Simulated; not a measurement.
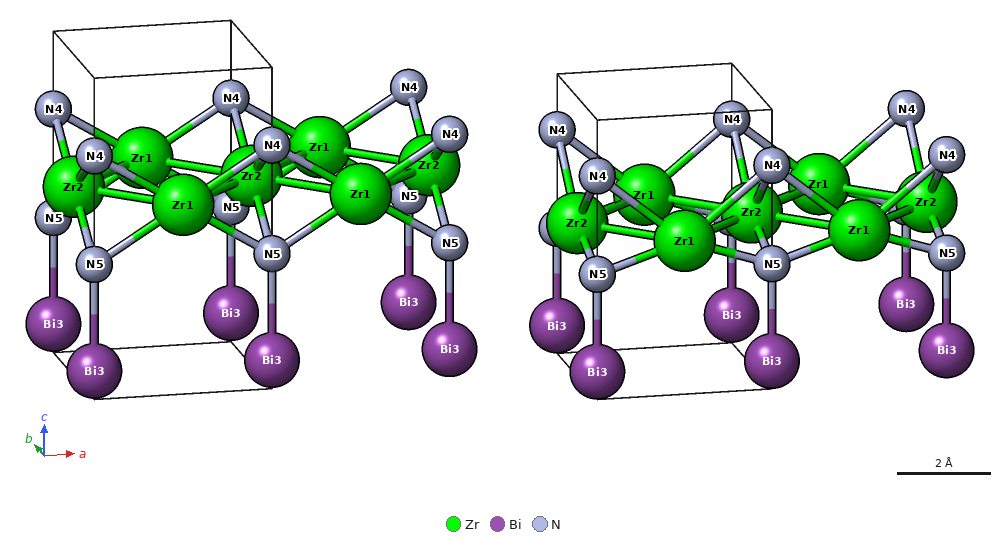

Two geometries of crystalline Zr2BiN2 (a generated structure, set up in P4mm) (coarse preliminary run), drawn at one scale. One is the start of a relaxation, the other its converged end. Style: ball-and-stick. Shown: the cell of the calculation, repeated 2 × 1 × 1 with one cell outlined, slightly off an axis.

Method: DFT PBE, scalar-relativistic, plane waves, PAW. Set-up: plane-wave cutoff 420 eV; k-point mesh 4 × 4 × 4; occupations gaussian; smearing width 0.1 eV; no spin polarisation; cell and atoms relaxed; force threshold 0.04 eV/Å; at most 70 steps.

Which one is relaxed?

Answer. The left one is the relaxed one. Over 7 accepted moves (9 points after the start) the energy falls by 617 meV per atom. Largest force component: 8.3 eV/Å at the start, 0.014 eV/Å at the end. Pressure: 29.02 GPa at the start and −0.05 GPa at the end. The SCF was repeated twice at an unchanged geometry on a basis and grid sized afresh for the cell, which shifted the energy by 12.6 meV per atom at most. N4 moves most relative to the cell: 0.30 Å along −c. By element the largest moves are N 0.30 Å, Zr 0.29 Å, Bi 0.08 Å. The drawn cell changes as follows: a = b 3.869 → 3.936 Å (+1.7 %), c 6.254 → 7.193 Å (+15.0 %); the volume changes by +19.0 %. Among the contacts that change: Bi3–N4 1.873 → 2.382 Å, Zr1–N5 2.035 → 2.312 Å, Bi3–N5 2.179 → 2.383 Å, Zr1–N4 2.492 → 2.312 Å. Among the angles between lasting bonds that change: Zr1–N5–Zr1 143.8° → 116.6°, Zr1–N4–Zr1 101.8° → 116.6°, Zr1–N5–Bi3 108.1° → 121.7°. The space group (tolerance 0.01 Å) goes from P4mm (No. 99) to P4/mmm (No. 123). The run took 38 s on 1 thread of Intel(R) Xeon(R) Platinum 8488C (Sapphire Rapids) (shared host), peak memory 0.44 GiB.

Limits of the set-up: the k-point mesh may be coarse for a cell with partly filled bands.
